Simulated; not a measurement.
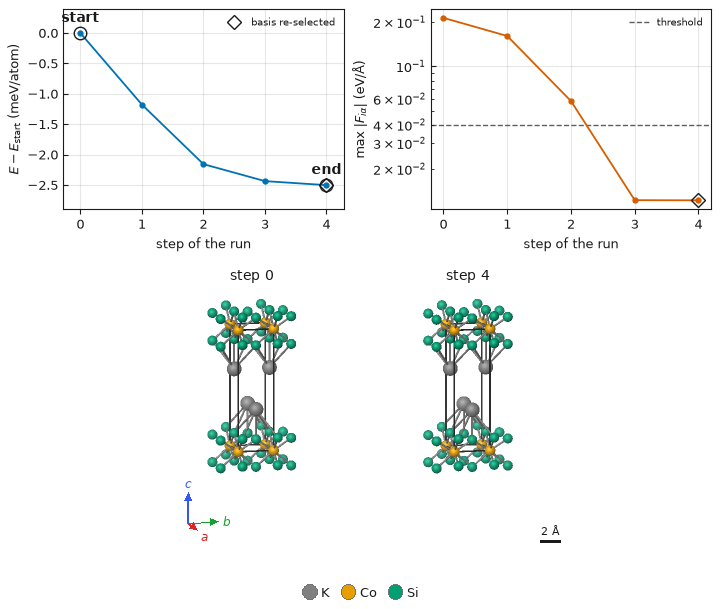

First and last geometry of a relaxation of solid K$_{2}$CoSi$_{4}$ (a generated structure, set up in P-4m2) (coarse preliminary run), with the history of the run. The picture is a ball-and-stick view of the cell of the calculation, seen slightly off an axis.

All numbers below come from an electronic-structure code, DFT PBE+D3(BJ), scalar-relativistic, plane waves, PAW.

Input
```yaml
crystal:
  lattice:
    - [3.6635157087, 0.0, 0.0]
    - [0.0, 3.6635157087, 0.0]
    - [0.0, 0.0, 12.4840150518]
  atoms:
    - { symbol: K, position: [0.5, 0.0, 0.6566500725] }
    - { symbol: K, position: [0.0, 0.5, 0.3433499275] }
    - { symbol: Co, position: [0.0, 0.0, 0.0] }
    - { symbol: Si, position: [0.0, 0.5, 0.0976019741] }
    - { symbol: Si, position: [0.0, 0.5, 0.8705218657] }
    - { symbol: Si, position: [0.5, 0.0, 0.1294781343] }
    - { symbol: Si, position: [0.5, 0.0, 0.9023980259] }
basis:
  ecutwfc: 420
kpoints:
  mp_grid: { grid: [6, 6, 2] }
hamiltonian:
  xc: pbe
  dispersion: d3bj
scf:
  occupations: { method: gaussian, width: 0.1 }
  lower_state_search: "off"
output:
  forces: true
  stress: true
  eigenvalues: true
relax:
  adjacent_minimum: "off"
  f_tol: 0.04
  max_steps: 70
  cell: { stress_tol: 0.4 }
```

Run as
```bash
dft run input.yaml --threads 1 --pin off --max-ram 2560MiB --backend cpu --events-out ev --progress --plain --runs-dir out
```

**Read the history and describe the run.**

It converged. The energy falls by 2.5 meV per atom in 3 accepted moves (4 points after the start). Largest force component: 0.21 eV/Å at the start, 0.012 eV/Å at the end. Pressure: 0.11 GPa at the start and −0.07 GPa at the end. The SCF was repeated once at an unchanged geometry on a basis and grid sized afresh for the cell, which shifted the energy by 0.1 meV per atom at most. The largest moves relative to the cell, 0.059 Å, are those of Si4 and Si7. Si4 goes along −c. Largest moves by element: Si 0.059 Å, K 0.048 Å. Co stays in place. The drawn cell changes as follows: a = b 3.664 → 3.697 Å (+0.9 %), c 12.484 → 12.483 Å (0.0 %); the volume changes by +1.8 %. Near-neighbour distances that change, for instance: K1–Si5 3.720 → 3.696 Å, Co3–Si4 2.200 → 2.182 Å, Co3–Si5 2.443 → 2.461 Å, K1–Si7 3.068 → 3.078 Å. Bond angles that change, for instance: Co3–Si4–Co3 112.7° → 115.8°. The space group stays P-4m2 (No. 115).

Limits of the set-up: an element that often carries a moment was run without spin polarisation.

Run time: the PBE+D3(BJ) cell relaxation behind this (7 atoms in its input) took 1.7 min (wall time) on one thread of Intel Xeon at 2.5 GHz (Skylake/Cascade Lake), with a peak memory of 0.44 GiB. The host was shared, and the program was a development build.
